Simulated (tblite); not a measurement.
Saddle-point search, with input and output: C6H9N3Si

C6H9N3Si, SMILES C[C@H]([SiH2]C#N)c1cn[nH]c1, computed with GFN2-xTB saddle search (eigenvector following) and harmonic vibrations, gas phase (tblite 0.8.0).

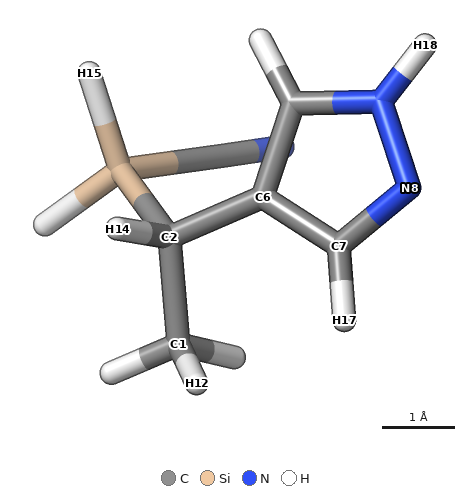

The input geometry (stick view, seen at a tilt; atoms are numbered from 1 in the order of the input). Bond lengths as drawn: C–C 1.38 to 1.53 Å, C–H 1.07 to 1.10 Å, C–N 1.15 to 1.35 Å, C–Si 1.87 to 1.91 Å, H–N 1.01 Å, H–Si 1.46 to 1.47 Å and N–N 1.33 Å.

**Input**
```
{"job": {"xc": "GFN2-xTB", "basis": "xTB", "kind": "saddle"}, "charge": 0, "multiplicity": 1}
C     -0.681868    -1.854717    -0.658242
C     -0.510815    -0.804899     0.443223
Si    -2.019075     0.371218     0.525207
C     -1.842937     1.592303    -0.876855
N     -1.725723     2.347128    -1.730349
C      0.779524    -0.062139     0.277563
C      1.942957    -0.488420    -0.393388
N      2.894675     0.419939    -0.330824
N      2.387041     1.425685     0.370476
C      1.115580     1.187745     0.755493
H     -1.637131    -2.366912    -0.559331
H      0.106617    -2.603008    -0.604297
H     -0.643936    -1.386173    -1.639813
H     -0.466491    -1.336023     1.404167
H     -2.036924     1.163335     1.758772
H     -3.273111    -0.355661     0.319286
H      2.126474    -1.415738    -0.896935
H      2.935493     2.256087     0.527240
H      0.549649     1.910251     1.308605
```

The first line tells a small driver script what to run in tblite; the rest is the geometry in Å.

Run on 1 CPU thread, shared host.

Run as:
```bash
OMP_NUM_THREADS=1 python <driver script> task.json out
```

**Log**
```
step      E/eV     max force
  0    -758.10083   0.0562
  1    -758.10121   0.0767
  2    -758.10047   0.1332
  3    -758.10136   0.0228
  4    -758.10123   0.0297
  5    -758.10127   0.0030
lowest wavenumbers (cm-1): -38.1 34.0 67.7 158.9 173.2 225.0
```

**Trajectory as extended XYZ (Å, eV, eV/Å), 6 frames, from step=0 to step=5**
```
19
Properties=species:S:1:pos:R:3:forces:R:3 step=0 energy=-758.10083
C    -0.6819   -1.8547   -0.6582   -0.0090   0.0060   0.0010
C    -0.5108   -0.8049    0.4432    0.0010   0.0000   0.0150
Si   -2.0191    0.3712    0.5252    0.0050  -0.0020  -0.0010
C    -1.8429    1.5923   -0.8769    0.0030  -0.0030   0.0070
N    -1.7257    2.3471   -1.7303    0.0060   0.0060  -0.0150
C     0.7795   -0.0621    0.2776    0.0000  -0.0010   0.0030
C     1.9430   -0.4884   -0.3934    0.0170  -0.0150   0.0410
N     2.8947    0.4199   -0.3308    0.0170  -0.0170   0.0390
N     2.3870    1.4257    0.3705   -0.0180   0.0210  -0.0460
C     1.1156    1.1877    0.7555   -0.0160   0.0200  -0.0500
H    -1.6371   -2.3669   -0.5593   -0.0020  -0.0070   0.0090
H     0.1066   -2.6030   -0.6043   -0.0080   0.0070  -0.0030
H    -0.6439   -1.3862   -1.6398    0.0050   0.0000  -0.0020
H    -0.4665   -1.3360    1.4042    0.0060  -0.0220   0.0090
H    -2.0369    1.1633    1.7588   -0.0030   0.0030  -0.0020
H    -3.2731   -0.3557    0.3193    0.0010   0.0030  -0.0040
H     2.1265   -1.4157   -0.8969   -0.0120   0.0280  -0.0390
H     2.9355    2.2561    0.5272   -0.0030  -0.0020   0.0080
H     0.5496    1.9103    1.3086    0.0130  -0.0240   0.0290
19
Properties=species:S:1:pos:R:3:forces:R:3 step=1 energy=-758.10121
C    -0.6919   -1.8476   -0.6733    0.0040   0.0010  -0.0010
C    -0.5096   -0.8172    0.4457    0.0010  -0.0050   0.0020
Si   -2.0144    0.3617    0.5453   -0.0040   0.0040  -0.0050
C    -1.8093    1.6062   -0.8337    0.0030   0.0200  -0.0230
N    -1.6698    2.3712   -1.6753   -0.0050  -0.0280   0.0290
C     0.7790   -0.0707    0.2781    0.0290   0.0360   0.0050
C     1.9636   -0.5153   -0.3447   -0.0230   0.0440   0.0290
N     2.9039    0.4064   -0.3012   -0.0350   0.0560   0.0390
N     2.3662    1.4414    0.3362    0.0240  -0.0590  -0.0380
C     1.0892    1.2060    0.7032    0.0020  -0.0650  -0.0310
H    -1.6429   -2.3670   -0.5686    0.0020   0.0000   0.0000
H     0.1007   -2.5929   -0.6457   -0.0070   0.0090   0.0000
H    -0.6699   -1.3609   -1.6468    0.0000  -0.0050   0.0100
H    -0.4558   -1.3672    1.3961   -0.0010   0.0020  -0.0060
H    -2.0431    1.1305    1.7937    0.0000  -0.0020  -0.0060
H    -3.2712   -0.3512    0.3081    0.0060   0.0050   0.0000
H     2.1648   -1.4569   -0.8152   -0.0090   0.0300   0.0110
H     2.9034    2.2826    0.4748   -0.0020  -0.0170  -0.0050
H     0.5072    1.9409    1.2234    0.0150  -0.0250  -0.0110
19
Properties=species:S:1:pos:R:3:forces:R:3 step=2 energy=-758.10047
C    -0.6970   -1.8185   -0.7057    0.0130   0.0130   0.0030
C    -0.5064   -0.8154    0.4382    0.0000  -0.0260  -0.0030
Si   -2.0098    0.3620    0.5684    0.0110  -0.0140   0.0040
C    -1.8523    1.5826   -0.8367   -0.0040  -0.0220   0.0250
N    -1.7436    2.3301   -1.6974    0.0060   0.0320  -0.0340
C     0.7862   -0.0730    0.2834    0.0520   0.0090  -0.0120
C     1.9869   -0.5385   -0.2956   -0.0600   0.0290   0.0330
N     2.9282    0.3815   -0.2543   -0.0720   0.0920   0.0640
N     2.3759    1.4357    0.3397    0.0290  -0.0600  -0.0390
C     1.0884    1.2143    0.6802    0.0200  -0.0570  -0.0340
H    -1.6499   -2.3361   -0.6112   -0.0010   0.0020   0.0010
H     0.0920   -2.5684   -0.6992   -0.0090   0.0180   0.0000
H    -0.6755   -1.3080   -1.6675    0.0000  -0.0100   0.0230
H    -0.4514   -1.3891    1.3751   -0.0030   0.0110  -0.0220
H    -2.0073    1.1484    1.8051    0.0010   0.0020   0.0040
H    -3.2694   -0.3588    0.3780   -0.0070  -0.0050  -0.0010
H     2.1984   -1.4944   -0.7340   -0.0240   0.0550   0.0270
H     2.9116    2.2792    0.4689    0.0020  -0.0120  -0.0040
H     0.4951    1.9663    1.1647    0.0440  -0.0550  -0.0340
19
Properties=species:S:1:pos:R:3:forces:R:3 step=3 energy=-758.10136
C    -0.6941   -1.8357   -0.6852    0.0010   0.0010   0.0000
C    -0.5084   -0.8162    0.4432    0.0000  -0.0020   0.0000
Si   -2.0124    0.3623    0.5537   -0.0020   0.0020  -0.0030
C    -1.8270    1.5937   -0.8396    0.0020   0.0120  -0.0120
N    -1.6996    2.3497   -1.6911   -0.0020  -0.0150   0.0170
C     0.7818   -0.0713    0.2807    0.0050   0.0040   0.0000
C     1.9709   -0.5213   -0.3275   -0.0050   0.0060   0.0040
N     2.9122    0.3988   -0.2837   -0.0070   0.0080   0.0060
N     2.3709    1.4382    0.3396    0.0030  -0.0080  -0.0050
C     1.0905    1.2071    0.6974    0.0020  -0.0080  -0.0040
H    -1.6447   -2.3561   -0.5829    0.0000   0.0000   0.0000
H     0.0985   -2.5809   -0.6675   -0.0020   0.0020   0.0000
H    -0.6750   -1.3395   -1.6538    0.0000  -0.0020   0.0030
H    -0.4544   -1.3752    1.3881    0.0000   0.0010  -0.0020
H    -2.0271    1.1416    1.7955    0.0000  -0.0010  -0.0030
H    -3.2709   -0.3543    0.3381    0.0030   0.0020   0.0000
H     2.1744   -1.4662   -0.7890   -0.0020   0.0050   0.0010
H     2.9084    2.2791    0.4769    0.0000  -0.0020   0.0000
H     0.5059    1.9462    1.2073    0.0030  -0.0050  -0.0010
19
Properties=species:S:1:pos:R:3:forces:R:3 step=4 energy=-758.10123
C    -0.6961   -1.8246   -0.6992    0.0020   0.0020   0.0000
C    -0.5073   -0.8168    0.4395    0.0000  -0.0040  -0.0010
Si   -2.0112    0.3601    0.5640    0.0010  -0.0010  -0.0010
C    -1.8401    1.5912   -0.8312    0.0010   0.0010   0.0000
N    -1.7213    2.3465   -1.6842    0.0000  -0.0010   0.0010
C     0.7842   -0.0731    0.2820    0.0120   0.0030  -0.0030
C     1.9823   -0.5348   -0.3006   -0.0130   0.0060   0.0070
N     2.9229    0.3861   -0.2610   -0.0170   0.0200   0.0140
N     2.3726    1.4374    0.3346    0.0050  -0.0140  -0.0090
C     1.0870    1.2131    0.6786    0.0040  -0.0120  -0.0070
H    -1.6466   -2.3459   -0.6001    0.0000   0.0010   0.0000
H     0.0963   -2.5702   -0.6915   -0.0010   0.0030   0.0000
H    -0.6792   -1.3183   -1.6626    0.0000  -0.0020   0.0040
H    -0.4520   -1.3858    1.3785    0.0000   0.0020  -0.0040
H    -2.0172    1.1389    1.8059    0.0000   0.0000   0.0000
H    -3.2701   -0.3583    0.3584    0.0010   0.0000   0.0000
H     2.1923   -1.4887   -0.7410   -0.0060   0.0140   0.0070
H     2.9082    2.2808    0.4639    0.0000  -0.0030  -0.0010
H     0.4953    1.9622    1.1660    0.0110  -0.0140  -0.0090
19
Properties=species:S:1:pos:R:3:forces:R:3 step=5 energy=-758.10127
C    -0.6962   -1.8237   -0.7005    0.0000   0.0000   0.0000
C    -0.5072   -0.8171    0.4392    0.0000   0.0000   0.0000
Si   -2.0111    0.3596    0.5649    0.0000   0.0000   0.0000
C    -1.8403    1.5920   -0.8291    0.0000  -0.0010   0.0010
N    -1.7218    2.3481   -1.6815    0.0000   0.0020  -0.0010
C     0.7843   -0.0735    0.2822    0.0010   0.0010   0.0000
C     1.9830   -0.5362   -0.2969   -0.0010   0.0010   0.0010
N     2.9234    0.3850   -0.2585   -0.0010   0.0020   0.0020
N     2.3723    1.4375    0.3330    0.0010  -0.0010  -0.0010
C     1.0865    1.2136    0.6756    0.0000  -0.0020  -0.0010
H    -1.6462   -2.3457   -0.6013    0.0000   0.0000   0.0000
H     0.0967   -2.5686   -0.6942    0.0000   0.0000   0.0000
H    -0.6803   -1.3162   -1.6632    0.0000   0.0000   0.0000
H    -0.4519   -1.3871    1.3774    0.0000   0.0000   0.0000
H    -2.0168    1.1373    1.8075    0.0000   0.0000   0.0000
H    -3.2699   -0.3587    0.3587    0.0000   0.0000   0.0000
H     2.1937   -1.4910   -0.7341   -0.0010   0.0020   0.0010
H     2.9076    2.2812    0.4608    0.0000  -0.0010   0.0000
H     0.4941    1.9635    1.1599    0.0010  -0.0010  -0.0010
```

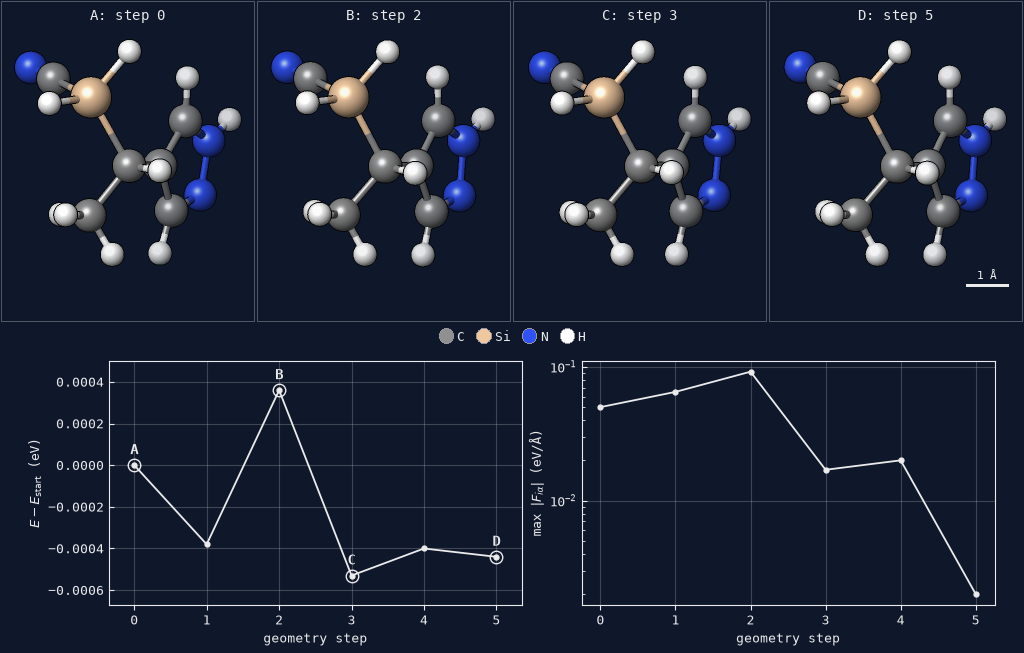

Frames of the saddle-point search (ball-and-stick view, seen at a tilt) above the curves, on which the letters mark them (steps are counted from 0).

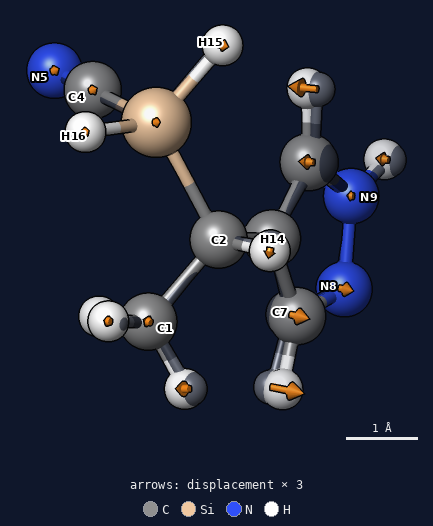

Start (faint) and end (solid) with the displacements as orange arrows, magnified 3 times (ball-and-stick view, seen at a tilt). The two geometries are laid on each other by the best rigid fit. The energy falls by next to nothing (0.0 eV) in 5 geometry steps. Largest force component: 0.05 eV/Å at the start, 0.002 eV/Å at the end. H17 moves most after the best rigid fit: 0.19 Å. By element the largest moves are H 0.19 Å, C 0.12 Å, N 0.09 Å, Si 0.04 Å. (Atoms are counted from 1 in the order of the input.)

**Key numbers**

```json
{"quantity": "outcome", "value": "converged"}
{"quantity": "total energy", "value": "−758.1013 eV"}
{"quantity": "point group", "value": "C1"}
{"quantity": "wall time", "value": "6.2 s"}
{"quantity": "peak memory", "value": "0.2 GiB"}
```

Hardware used: one thread of Arm Neoverse V1. The machine was shared with other jobs.
